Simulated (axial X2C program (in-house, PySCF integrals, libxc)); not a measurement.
# Relativistic diatomic calculation for CaBe⁺

CaBe⁺. The reference is closed-shell CaBe; the roots are the vertical energies to take an electron from it, which leaves states of CaBe⁺. The distance is the PBE0 minimum at charge 0. Computed at this level: EOM-IP-CCSD, two-component X2C with atomic mean-field Coulomb and Gaunt terms, Ca dyall-cv3z, Be dyall-cv3z (cores contracted) (axial X2C program (in-house, PySCF integrals, libxc)).

### The input
```
{"zs": [20, 4], "q": 1, "bas": ["dyall-cv3z", "dyall-cv3z"], "r0": 2.73, "eom": "ip", "rq": 0, "thr": -2.0, "nmax": 95, "grid": [1, 0.96, 1.045, 0.92, 1.09, 1.15]}
```

The line is the task of a batch: nuclear charges, charge, bases, a first guess of the distance and further settings. This report covers the levels named above. The log is that of the reference distance 3.359 Å.

Hardware: 1 thread of Intel Xeon (Granite Rapids), 16 GiB of memory available, shared host.

The run was one of a batch that the task file lists, launched with:
```bash
python <driver script> task.json out
```

### The program's output
```
two-component X2C + atomic mean field  HF
basis functions 159  fitting functions 591  grid points 5087
iter        total energy     max residual
   1       -694.060689999     1.71e-01
   2       -694.070649780     5.88e-03
   3       -694.071138793     5.23e-03
   4       -694.071215962     1.33e-03
   5       -694.071228799     2.40e-04
   6       -694.071230679     2.46e-04
   7       -694.071230959     5.83e-05
   8       -694.071230999     1.67e-05
   9       -694.071231004     9.85e-06
  10       -694.071231004     1.52e-06
converged
one-electron -974.28783493  Coulomb 305.87230034  exact exchange -38.12173280  xc functional 0.00000000  nuclear repulsion 12.60320836  atomic mean-field constant -0.13717197
correlated 12  virtual 230  natural virtual 94  E(MP2) -0.318462110  MP2 remainder -0.014779436
iter   CCSD correlation   residual
   1     -0.328667052   1.75e-01
   2     -0.341634196   8.19e-02
   3     -0.342341575   2.57e-02
   4     -0.342352908   9.96e-03
   5     -0.342411269   3.19e-03
   6     -0.342404673   1.72e-03
   7     -0.342404550   8.51e-04
   8     -0.342408703   3.23e-04
   9     -0.342406138   1.33e-04
  10     -0.342406001   6.45e-05
  11     -0.342405464   2.52e-05
  12     -0.342405370   1.06e-05
  13     -0.342405395   4.15e-06
  14     -0.342405403   1.82e-06
(T) -0.011185493620637784  T1 0.0245  D1 0.0574  max T2 0.148
EOM-IP-CCSD roots
2*Omega      energy/Eh   energy/eV  one-particle weight
    1       0.21057168      5.7299      0.965
    1       0.29128523      7.9263      0.390
    1       0.31790305      8.6506      0.000
    1       0.33751342      9.1842      0.000
    3       0.31811929      8.6565      0.000
    3       0.33505454      9.1173      0.000
    3       0.33787888      9.1942      0.000
    5       0.34137011      9.2892      0.000
```

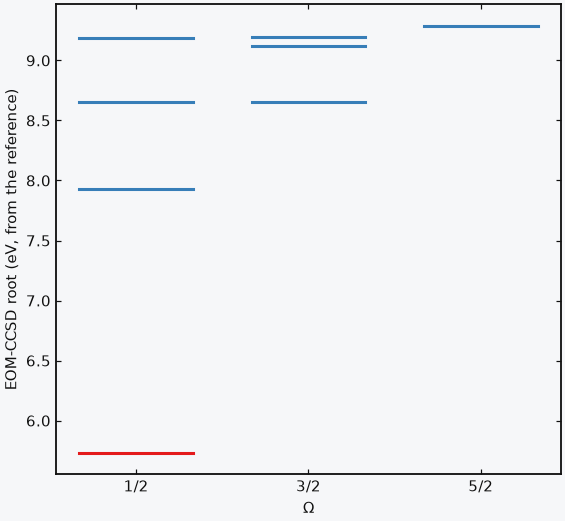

EOM-CCSD roots by Ω at 3.36 Å; roots whose one-particle weight is under 0.8 have the second colour. The lowest has Ω = 1/2 and lies at 5.730 eV, with one-particle weight 0.96. 7 of the 8 roots are less well described at this level.

### Key numbers

```
                                                                                                          quantity               value
                                                                                                           outcome           converged
                                                                                   HF energy of the reference CaBe  −694.07123 hartree
                                                                                  MP2 energy of the reference CaBe  −694.38969 hartree
CCSD energy of the reference CaBe (with the MP2 share of the virtual spinors left out of the coupled-cluster step)  −694.42842 hartree
                                                                              CCSD(T) energy of the reference CaBe  −694.43960 hartree
                                          T1 diagnostic (spinor form; for a closed shell √2 times the usual value)               0.024
                                                                                                         wall time               6.4 s
                                                                                                       peak memory            0.75 GiB
```
